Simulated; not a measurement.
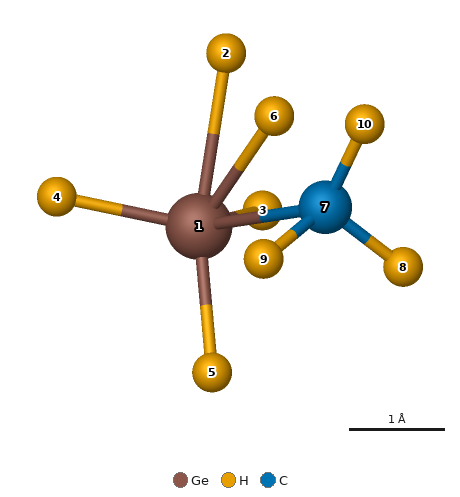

The structure as given in the input (ball-and-stick view, seen at a tilt; atoms are numbered from 1 in the order of the input). Sticks mark near contacts. Bond lengths as drawn: C–Ge 2.29 Å, C–H 1.09 to 1.10 Å and Ge–H 1.54 to 1.86 Å.

## CH$_{8}$Ge: molecular dynamics (part 1 of 5)

The run: molecular dynamics of CH$_{8}$Ge. Method and program: RKS PBE0/def2-TZVP.

It belongs to a series of runs on one base structure; here: dynamics from the highest image of the converged band. Figures and captions count atoms from 1; the log counts them from 0 in places.

The program's output
```
Engine: dft, aarch64-unknown-linux-gnu
Functional definition: PBE0
  parameter a = 0.25
  parameter kappa = 0.804
  parameter beta = 0.06672455060314922
  exchange = (1 - a)*pbe_x(kappa = kappa, mu = beta*pi^2/3) + a*exact_x
  correlation = pbe_c(beta = beta)
933 factors; their error is unknown
mean field evaluation 1: about -57667.7132 eV, gradient 5.0e1 eV
mean field evaluation 2: about -57663.1118 eV, gradient 6.1e1 eV
mean field evaluation 4: about -57673.0288 eV, gradient 1.2e0 eV
mean field evaluation 8: about -57673.2956 eV, gradient 2.7e-1 eV
mean field evaluation 16: about -57673.2957 eV, gradient 2.7e-5 eV
mean field -57673.29568217 eV, -2119.4545239557 hartree, gradient 2.7e-5 eV, S^2 0.000000; 0 other end points of the search recorded, 0 dependent functions left out
the calculation of the forces begins
reference -57673.29571097 eV, -2119.4545250143 hartree; 23, 23 occupied and 104, 104 virtual orbitals, 933 factors
md step     0: t =     0.00 fs  T =   300.0 K  F+E_penalty+E_count = -57673.29568217 eV  E_kin = 0.310224 eV  conserved = -57672.98545817 eV  (25 SCF iters)
these checks for a lower state are left out or cut short: starts, cluster_reference, orbital_swaps, neighbouring_geometries, increment
933 factors; their error is unknown
mean field -57673.28570679 eV, -2119.4541573675 hartree, gradient 1.2e-5 eV, S^2 0.000000; 0 other end points of the search recorded, 0 dependent functions left out
the calculation of the forces begins
reference -57673.28573553 eV, -2119.4541584237 hartree; 23, 23 occupied and 104, 104 virtual orbitals, 933 factors
md step     1: t =     0.50 fs  T =   290.4 K  F+E_penalty+E_count = -57673.28570679 eV  E_kin = 0.300329 eV  conserved = -57672.98537729 eV  (30 SCF iters)
[... from here on the SCF iterations and repeated set-up lines of each step are left out, up to the last step ...]
md step     2: t =     1.00 fs  T =   264.0 K  F+E_penalty+E_count = -57673.25792481 eV  E_kin = 0.272977 eV  conserved = -57672.98494735 eV  (30 SCF iters)
md step     3: t =     1.50 fs  T =   227.4 K  F+E_penalty+E_count = -57673.21938957 eV  E_kin = 0.235114 eV  conserved = -57672.98427513 eV  (31 SCF iters)
md step     4: t =     2.00 fs  T =   190.7 K  F+E_penalty+E_count = -57673.18075772 eV  E_kin = 0.197158 eV  conserved = -57672.98359934 eV  (30 SCF iters)
md step     5: t =     2.50 fs  T =   163.8 K  F+E_penalty+E_count = -57673.15261390 eV  E_kin = 0.169430 eV  conserved = -57672.98318378 eV  (31 SCF iters)
md step     6: t =     3.00 fs  T =   153.1 K  F+E_penalty+E_count = -57673.14149168 eV  E_kin = 0.158325 eV  conserved = -57672.98316637 eV  (31 SCF iters)
md step     7: t =     3.50 fs  T =   158.9 K  F+E_penalty+E_count = -57673.14780236 eV  E_kin = 0.164321 eV  conserved = -57672.98348165 eV  (30 SCF iters)
md step     8: t =     4.00 fs  T =   176.8 K  F+E_penalty+E_count = -57673.16678858 eV  E_kin = 0.182865 eV  conserved = -57672.98392353 eV  (30 SCF iters)
md step     9: t =     4.50 fs  T =   200.5 K  F+E_penalty+E_count = -57673.19161980 eV  E_kin = 0.207336 eV  conserved = -57672.98428338 eV  (30 SCF iters)
md step    10: t =     5.00 fs  T =   224.5 K  F+E_penalty+E_count = -57673.21661755 eV  E_kin = 0.232164 eV  conserved = -57672.98445320 eV  (30 SCF iters)
md step    11: t =     5.50 fs  T =   246.2 K  F+E_penalty+E_count = -57673.23903917 eV  E_kin = 0.254592 eV  conserved = -57672.98444671 eV  (30 SCF iters)
md step    12: t =     6.00 fs  T =   265.6 K  F+E_penalty+E_count = -57673.25903222 eV  E_kin = 0.274671 eV  conserved = -57672.98436128 eV  (30 SCF iters)
md step    13: t =     6.50 fs  T =   284.3 K  F+E_penalty+E_count = -57673.27827569 eV  E_kin = 0.293953 eV  conserved = -57672.98432219 eV  (28 SCF iters)
md step    14: t =     7.00 fs  T =   303.4 K  F+E_penalty+E_count = -57673.29815931 eV  E_kin = 0.313736 eV  conserved = -57672.98442293 eV  (28 SCF iters)
md step    15: t =     7.50 fs  T =   322.8 K  F+E_penalty+E_count = -57673.31842517 eV  E_kin = 0.333761 eV  conserved = -57672.98466386 eV  (28 SCF iters)
md step    16: t =     8.00 fs  T =   340.7 K  F+E_penalty+E_count = -57673.33719638 eV  E_kin = 0.352293 eV  conserved = -57672.98490382 eV  (25 SCF iters)
md step    17: t =     8.50 fs  T =   356.0 K  F+E_penalty+E_count = -57673.35302500 eV  E_kin = 0.368136 eV  conserved = -57672.98488857 eV  (29 SCF iters)
md step    18: t =     9.00 fs  T =   371.3 K  F+E_penalty+E_count = -57673.36841211 eV  E_kin = 0.383987 eV  conserved = -57672.98442515 eV  (29 SCF iters)
md step    19: t =     9.50 fs  T =   395.1 K  F+E_penalty+E_count = -57673.39217194 eV  E_kin = 0.408516 eV  conserved = -57672.98365602 eV  (29 SCF iters)
md step    20: t =    10.00 fs  T =   438.8 K  F+E_penalty+E_count = -57673.43686246 eV  E_kin = 0.453727 eV  conserved = -57672.98313516 eV  (29 SCF iters)
md step    21: t =    10.50 fs  T =   509.8 K  F+E_penalty+E_count = -57673.51062581 eV  E_kin = 0.527219 eV  conserved = -57672.98340675 eV  (29 SCF iters)
md step    22: t =    11.00 fs  T =   604.6 K  F+E_penalty+E_count = -57673.60957109 eV  E_kin = 0.625161 eV  conserved = -57672.98441022 eV  (29 SCF iters)
md step    23: t =    11.50 fs  T =   709.2 K  F+E_penalty+E_count = -57673.71880462 eV  E_kin = 0.733326 eV  conserved = -57672.98547838 eV  (29 SCF iters)
md step    24: t =    12.00 fs  T =   808.5 K  F+E_penalty+E_count = -57673.82202018 eV  E_kin = 0.836034 eV  conserved = -57672.98598571 eV  (29 SCF iters)
md step    25: t =    12.50 fs  T =   894.4 K  F+E_penalty+E_count = -57673.91071869 eV  E_kin = 0.924868 eV  conserved = -57672.98585075 eV  (29 SCF iters)
md step    26: t =    13.00 fs  T =   967.4 K  F+E_penalty+E_count = -57673.98583613 eV  E_kin = 1.000408 eV  conserved = -57672.98542798 eV  (29 SCF iters)
md step    27: t =    13.50 fs  T =  1032.7 K  F+E_penalty+E_count = -57674.05294215 eV  E_kin = 1.067855 eV  conserved = -57672.98508753 eV  (28 SCF iters)
md step    28: t =    14.00 fs  T =  1094.6 K  F+E_penalty+E_count = -57674.11687434 eV  E_kin = 1.131928 eV  conserved = -57672.98494680 eV  (28 SCF iters)
md step    29: t =    14.50 fs  T =  1155.5 K  F+E_penalty+E_count = -57674.17981861 eV  E_kin = 1.194914 eV  conserved = -57672.98490415 eV  (28 SCF iters)
md step    30: t =    15.00 fs  T =  1216.3 K  F+E_penalty+E_count = -57674.24259001 eV  E_kin = 1.257771 eV  conserved = -57672.98481944 eV  (28 SCF iters)
md step    31: t =    15.50 fs  T =  1278.4 K  F+E_penalty+E_count = -57674.30660810 eV  E_kin = 1.321963 eV  conserved = -57672.98464471 eV  (27 SCF iters)
md step    32: t =    16.00 fs  T =  1344.4 K  F+E_penalty+E_count = -57674.37460888 eV  E_kin = 1.390166 eV  conserved = -57672.98444317 eV  (27 SCF iters)
md step    33: t =    16.50 fs  T =  1417.1 K  F+E_penalty+E_count = -57674.44972448 eV  E_kin = 1.465387 eV  conserved = -57672.98433768 eV  (27 SCF iters)
md step    34: t =    17.00 fs  T =  1498.2 K  F+E_penalty+E_count = -57674.53365699 eV  E_kin = 1.549217 eV  conserved = -57672.98444009 eV  (24 SCF iters)
md step    35: t =    17.50 fs  T =  1586.2 K  F+E_penalty+E_count = -57674.62502673 eV  E_kin = 1.640241 eV  conserved = -57672.98478596 eV  (26 SCF iters)
md step    36: t =    18.00 fs  T =  1676.5 K  F+E_penalty+E_count = -57674.71890687 eV  E_kin = 1.733620 eV  conserved = -57672.98528667 eV  (27 SCF iters)
md step    37: t =    18.50 fs  T =  1762.5 K  F+E_penalty+E_count = -57674.80824842 eV  E_kin = 1.822526 eV  conserved = -57672.98572234 eV  (27 SCF iters)
md step    38: t =    19.00 fs  T =  1838.7 K  F+E_penalty+E_count = -57674.88722396 eV  E_kin = 1.901408 eV  conserved = -57672.98581582 eV  (27 SCF iters)
md step    39: t =    19.50 fs  T =  1904.9 K  F+E_penalty+E_count = -57674.95523803 eV  E_kin = 1.969815 eV  conserved = -57672.98542267 eV  (28 SCF iters)
md step    40: t =    20.00 fs  T =  1967.0 K  F+E_penalty+E_count = -57675.01873836 eV  E_kin = 2.033985 eV  conserved = -57672.98475356 eV  (27 SCF iters)
md step    41: t =    20.50 fs  T =  2034.1 K  F+E_penalty+E_count = -57675.08778973 eV  E_kin = 2.103431 eV  conserved = -57672.98435910 eV  (27 SCF iters)
md step    42: t =    21.00 fs  T =  2111.4 K  F+E_penalty+E_count = -57675.16801686 eV  E_kin = 2.183329 eV  conserved = -57672.98468789 eV  (27 SCF iters)
md step    43: t =    21.50 fs  T =  2194.0 K  F+E_penalty+E_count = -57675.25432579 eV  E_kin = 2.268740 eV  conserved = -57672.98558541 eV  (28 SCF iters)
md step    44: t =    22.00 fs  T =  2269.5 K  F+E_penalty+E_count = -57675.33323744 eV  E_kin = 2.346855 eV  conserved = -57672.98638204 eV  (27 SCF iters)
md step    45: t =    22.50 fs  T =  2326.7 K  F+E_penalty+E_count = -57675.39249817 eV  E_kin = 2.405971 eV  conserved = -57672.98652740 eV  (27 SCF iters)
md step    46: t =    23.00 fs  T =  2362.6 K  F+E_penalty+E_count = -57675.42915772 eV  E_kin = 2.443123 eV  conserved = -57672.98603442 eV  (27 SCF iters)
md step    47: t =    23.50 fs  T =  2383.2 K  F+E_penalty+E_count = -57675.44973588 eV  E_kin = 2.464410 eV  conserved = -57672.98532575 eV  (28 SCF iters)
md step    48: t =    24.00 fs  T =  2397.9 K  F+E_penalty+E_count = -57675.46436140 eV  E_kin = 2.479576 eV  conserved = -57672.98478530 eV  (28 SCF iters)
md step    49: t =    24.50 fs  T =  2414.3 K  F+E_penalty+E_count = -57675.48111905 eV  E_kin = 2.496607 eV  conserved = -57672.98451246 eV  (26 SCF iters)
md step    50: t =    25.00 fs  T =  2436.8 K  F+E_penalty+E_count = -57675.50427797 eV  E_kin = 2.519864 eV  conserved = -57672.98441430 eV  (27 SCF iters)
md step    51: t =    25.50 fs  T =  2466.9 K  F+E_penalty+E_count = -57675.53538346 eV  E_kin = 2.550986 eV  conserved = -57672.98439737 eV  (26 SCF iters)
md step    52: t =    26.00 fs  T =  2504.8 K  F+E_penalty+E_count = -57675.57458357 eV  E_kin = 2.590145 eV  conserved = -57672.98443833 eV  (26 SCF iters)
md step    53: t =    26.50 fs  T =  2549.6 K  F+E_penalty+E_count = -57675.62105360 eV  E_kin = 2.636505 eV  conserved = -57672.98454899 eV  (28 SCF iters)
md step    54: t =    27.00 fs  T =  2599.6 K  F+E_penalty+E_count = -57675.67289321 eV  E_kin = 2.688155 eV  conserved = -57672.98473809 eV  (28 SCF iters)
md step    55: t =    27.50 fs  T =  2651.7 K  F+E_penalty+E_count = -57675.72703843 eV  E_kin = 2.742038 eV  conserved = -57672.98500086 eV  (27 SCF iters)
md step    56: t =    28.00 fs  T =  2702.0 K  F+E_penalty+E_count = -57675.77939281 eV  E_kin = 2.794084 eV  conserved = -57672.98530930 eV  (27 SCF iters)
md step    57: t =    28.50 fs  T =  2746.2 K  F+E_penalty+E_count = -57675.82534577 eV  E_kin = 2.839756 eV  conserved = -57672.98558985 eV  (28 SCF iters)
md step    58: t =    29.00 fs  T =  2780.5 K  F+E_penalty+E_count = -57675.86097812 eV  E_kin = 2.875266 eV  conserved = -57672.98571163 eV  (28 SCF iters)
md step    59: t =    29.50 fs  T =  2804.0 K  F+E_penalty+E_count = -57675.88504500 eV  E_kin = 2.899514 eV  conserved = -57672.98553080 eV  (28 SCF iters)
md step    60: t =    30.00 fs  T =  2819.9 K  F+E_penalty+E_count = -57675.90099318 eV  E_kin = 2.915982 eV  conserved = -57672.98501090 eV  (28 SCF iters)
md step    61: t =    30.50 fs  T =  2836.2 K  F+E_penalty+E_count = -57675.91722300 eV  E_kin = 2.932868 eV  conserved = -57672.98435485 eV  (28 SCF iters)
md step    62: t =    31.00 fs  T =  2862.3 K  F+E_penalty+E_count = -57675.94383533 eV  E_kin = 2.959862 eV  conserved = -57672.98397339 eV  (28 SCF iters)
md step    63: t =    31.50 fs  T =  2903.4 K  F+E_penalty+E_count = -57675.98657036 eV  E_kin = 3.002382 eV  conserved = -57672.98418871 eV  (28 SCF iters)
md step    64: t =    32.00 fs  T =  2956.6 K  F+E_penalty+E_count = -57676.04225562 eV  E_kin = 3.057351 eV  conserved = -57672.98490440 eV  (28 SCF iters)
md step    65: t =    32.50 fs  T =  3012.0 K  F+E_penalty+E_count = -57676.10029666 eV  E_kin = 3.114655 eV  conserved = -57672.98564144 eV  (28 SCF iters)
md step    66: t =    33.00 fs  T =  3059.4 K  F+E_penalty+E_count = -57676.14960241 eV  E_kin = 3.163652 eV  conserved = -57672.98595079 eV  (28 SCF iters)
md step    67: t =    33.50 fs  T =  3094.0 K  F+E_penalty+E_count = -57676.18515912 eV  E_kin = 3.199401 eV  conserved = -57672.98575808 eV  (28 SCF iters)
md step    68: t =    34.00 fs  T =  3117.8 K  F+E_penalty+E_count = -57676.20933034 eV  E_kin = 3.224013 eV  conserved = -57672.98531685 eV  (28 SCF iters)
md step    69: t =    34.50 fs  T =  3136.6 K  F+E_penalty+E_count = -57676.22836639 eV  E_kin = 3.243456 eV  conserved = -57672.98491018 eV  (28 SCF iters)
md step    70: t =    35.00 fs  T =  3156.0 K  F+E_penalty+E_count = -57676.24823783 eV  E_kin = 3.263583 eV  conserved = -57672.98465524 eV  (28 SCF iters)
md step    71: t =    35.50 fs  T =  3179.8 K  F+E_penalty+E_count = -57676.27268043 eV  E_kin = 3.288136 eV  conserved = -57672.98454407 eV  (25 SCF iters)
md step    72: t =    36.00 fs  T =  3209.2 K  F+E_penalty+E_count = -57676.30311957 eV  E_kin = 3.318566 eV  conserved = -57672.98455327 eV  (28 SCF iters)
md step    73: t =    36.50 fs  T =  3243.8 K  F+E_penalty+E_count = -57676.33902152 eV  E_kin = 3.354357 eV  conserved = -57672.98466410 eV  (28 SCF iters)
md step    74: t =    37.00 fs  T =  3281.6 K  F+E_penalty+E_count = -57676.37827866 eV  E_kin = 3.393446 eV  conserved = -57672.98483218 eV  (28 SCF iters)
md step    75: t =    37.50 fs  T =  3319.8 K  F+E_penalty+E_count = -57676.41793621 eV  E_kin = 3.432939 eV  conserved = -57672.98499732 eV  (28 SCF iters)
md step    76: t =    38.00 fs  T =  3355.6 K  F+E_penalty+E_count = -57676.45511259 eV  E_kin = 3.469989 eV  conserved = -57672.98512403 eV  (28 SCF iters)
md step    77: t =    38.50 fs  T =  3386.9 K  F+E_penalty+E_count = -57676.48756929 eV  E_kin = 3.502354 eV  conserved = -57672.98521526 eV  (28 SCF iters)
md step    78: t =    39.00 fs  T =  3412.2 K  F+E_penalty+E_count = -57676.51373938 eV  E_kin = 3.528456 eV  conserved = -57672.98528310 eV  (28 SCF iters)
md step    79: t =    39.50 fs  T =  3430.4 K  F+E_penalty+E_count = -57676.53262323 eV  E_kin = 3.547317 eV  conserved = -57672.98530600 eV  (28 SCF iters)
md step    80: t =    40.00 fs  T =  3441.6 K  F+E_penalty+E_count = -57676.54414266 eV  E_kin = 3.558926 eV  conserved = -57672.98521697 eV  (28 SCF iters)
md step    81: t =    40.50 fs  T =  3447.6 K  F+E_penalty+E_count = -57676.55007904 eV  E_kin = 3.565124 eV  conserved = -57672.98495498 eV  (28 SCF iters)
md step    82: t =    41.00 fs  T =  3452.6 K  F+E_penalty+E_count = -57676.55481507 eV  E_kin = 3.570250 eV  conserved = -57672.98456510 eV  (28 SCF iters)
md step    83: t =    41.50 fs  T =  3462.2 K  F+E_penalty+E_count = -57676.56446753 eV  E_kin = 3.580210 eV  conserved = -57672.98425740 eV  (28 SCF iters)
md step    84: t =    42.00 fs  T =  3480.8 K  F+E_penalty+E_count = -57676.58371018 eV  E_kin = 3.599409 eV  conserved = -57672.98430109 eV  (27 SCF iters)
md step    85: t =    42.50 fs  T =  3507.6 K  F+E_penalty+E_count = -57676.61192885 eV  E_kin = 3.627153 eV  conserved = -57672.98477597 eV  (28 SCF iters)
md step    86: t =    43.00 fs  T =  3536.2 K  F+E_penalty+E_count = -57676.64219237 eV  E_kin = 3.656755 eV  conserved = -57672.98543701 eV  (28 SCF iters)
md step    87: t =    43.50 fs  T =  3557.7 K  F+E_penalty+E_count = -57676.66482494 eV  E_kin = 3.678930 eV  conserved = -57672.98589483 eV  (28 SCF iters)
md step    88: t =    44.00 fs  T =  3565.6 K  F+E_penalty+E_count = -57676.67301384 eV  E_kin = 3.687073 eV  conserved = -57672.98594071 eV  (28 SCF iters)
md step    89: t =    44.50 fs  T =  3559.0 K  F+E_penalty+E_count = -57676.66591623 eV  E_kin = 3.680256 eV  conserved = -57672.98566050 eV  (25 SCF iters)
md step    90: t =    45.00 fs  T =  3541.6 K  F+E_penalty+E_count = -57676.64758940 eV  E_kin = 3.662329 eV  conserved = -57672.98526039 eV  (28 SCF iters)
md step    91: t =    45.50 fs  T =  3519.2 K  F+E_penalty+E_count = -57676.62404639 eV  E_kin = 3.639176 eV  conserved = -57672.98487043 eV  (28 SCF iters)
md step    92: t =    46.00 fs  T =  3497.5 K  F+E_penalty+E_count = -57676.60119311 eV  E_kin = 3.616653 eV  conserved = -57672.98454061 eV  (28 SCF iters)
md step    93: t =    46.50 fs  T =  3480.9 K  F+E_penalty+E_count = -57676.58388314 eV  E_kin = 3.599549 eV  conserved = -57672.98433427 eV  (28 SCF iters)
md step    94: t =    47.00 fs  T =  3472.3 K  F+E_penalty+E_count = -57676.57494245 eV  E_kin = 3.590616 eV  conserved = -57672.98432648 eV  (28 SCF iters)
md step    95: t =    47.50 fs  T =  3471.3 K  F+E_penalty+E_count = -57676.57416023 eV  E_kin = 3.589641 eV  conserved = -57672.98451929 eV  (28 SCF iters)
md step    96: t =    48.00 fs  T =  3475.1 K  F+E_penalty+E_count = -57676.57833373 eV  E_kin = 3.593518 eV  conserved = -57672.98481597 eV  (28 SCF iters)
md step    97: t =    48.50 fs  T =  3479.1 K  F+E_penalty+E_count = -57676.58271482 eV  E_kin = 3.597626 eV  conserved = -57672.98508849 eV  (28 SCF iters)
md step    98: t =    49.00 fs  T =  3479.1 K  F+E_penalty+E_count = -57676.58294411 eV  E_kin = 3.597693 eV  conserved = -57672.98525066 eV  (27 SCF iters)
md step    99: t =    49.50 fs  T =  3472.8 K  F+E_penalty+E_count = -57676.57642829 eV  E_kin = 3.591157 eV  conserved = -57672.98527105 eV  (27 SCF iters)
md step   100: t =    50.00 fs  T =  3459.9 K  F+E_penalty+E_count = -57676.56291915 eV  E_kin = 3.577777 eV  conserved = -57672.98514182 eV  (27 SCF iters)
md step   101: t =    50.50 fs  T =  3442.5 K  F+E_penalty+E_count = -57676.54468106 eV  E_kin = 3.559824 eV  conserved = -57672.98485733 eV  (27 SCF iters)
md step   102: t =    51.00 fs  T =  3425.3 K  F+E_penalty+E_count = -57676.52650745 eV  E_kin = 3.542067 eV  conserved = -57672.98444085 eV  (27 SCF iters)
md step   103: t =    51.50 fs  T =  3414.8 K  F+E_penalty+E_count = -57676.51518617 eV  E_kin = 3.531180 eV  conserved = -57672.98400575 eV  (28 SCF iters)
md step   104: t =    52.00 fs  T =  3417.4 K  F+E_penalty+E_count = -57676.51758762 eV  E_kin = 3.533814 eV  conserved = -57672.98377397 eV  (28 SCF iters)
md step   105: t =    52.50 fs  T =  3436.2 K  F+E_penalty+E_count = -57676.53725944 eV  E_kin = 3.553296 eV  conserved = -57672.98396361 eV  (28 SCF iters)
md step   106: t =    53.00 fs  T =  3468.5 K  F+E_penalty+E_count = -57676.57126307 eV  E_kin = 3.586675 eV  conserved = -57672.98458819 eV  (28 SCF iters)
md step   107: t =    53.50 fs  T =  3505.3 K  F+E_penalty+E_count = -57676.61010213 eV  E_kin = 3.624730 eV  conserved = -57672.98537246 eV  (28 SCF iters)
md step   108: t =    54.00 fs  T =  3535.4 K  F+E_penalty+E_count = -57676.64184092 eV  E_kin = 3.655918 eV  conserved = -57672.98592329 eV  (25 SCF iters)
md step   109: t =    54.50 fs  T =  3550.9 K  F+E_penalty+E_count = -57676.65793659 eV  E_kin = 3.671926 eV  conserved = -57672.98601098 eV  (27 SCF iters)
md step   110: t =    55.00 fs  T =  3550.1 K  F+E_penalty+E_count = -57676.65677134 eV  E_kin = 3.671087 eV  conserved = -57672.98568484 eV  (27 SCF iters)
md step   111: t =    55.50 fs  T =  3537.4 K  F+E_penalty+E_count = -57676.64314842 eV  E_kin = 3.658002 eV  conserved = -57672.98514641 eV  (27 SCF iters)
md step   112: t =    56.00 fs  T =  3520.8 K  F+E_penalty+E_count = -57676.62539425 eV  E_kin = 3.640818 eV  conserved = -57672.98457647 eV  (27 SCF iters)
md step   113: t =    56.50 fs  T =  3508.8 K  F+E_penalty+E_count = -57676.61247019 eV  E_kin = 3.628360 eV  conserved = -57672.98411021 eV  (27 SCF iters)
md step   114: t =    57.00 fs  T =  3508.2 K  F+E_penalty+E_count = -57676.61162683 eV  E_kin = 3.627732 eV  conserved = -57672.98389461 eV  (27 SCF iters)
md step   115: t =    57.50 fs  T =  3522.0 K  F+E_penalty+E_count = -57676.62606199 eV  E_kin = 3.642021 eV  conserved = -57672.98404116 eV  (27 SCF iters)
md step   116: t =    58.00 fs  T =  3547.9 K  F+E_penalty+E_count = -57676.65332627 eV  E_kin = 3.668824 eV  conserved = -57672.98450187 eV  (27 SCF iters)
md step   117: t =    58.50 fs  T =  3579.1 K  F+E_penalty+E_count = -57676.68611678 eV  E_kin = 3.701052 eV  conserved = -57672.98506465 eV  (27 SCF iters)
md step   118: t =    59.00 fs  T =  3607.0 K  F+E_penalty+E_count = -57676.71546700 eV  E_kin = 3.729968 eV  conserved = -57672.98549879 eV  (27 SCF iters)
md step   119: t =    59.50 fs  T =  3625.1 K  F+E_penalty+E_count = -57676.73428213 eV  E_kin = 3.748597 eV  conserved = -57672.98568538 eV  (27 SCF iters)
```

Time and hardware: the PBE0/def2-TZVP dynamics run behind this (10 atoms in its input) took 5.5 min of wall time on 4 threads of Arm Neoverse N1, with a peak memory of 0.29 GiB. Launch command: `dft run input.yaml --threads 4 --pin off --max-ram 5120MiB --backend cpu --events-out ev --progress --plain --runs-dir out`. The host was shared, so the time is rough. The program was a development build.
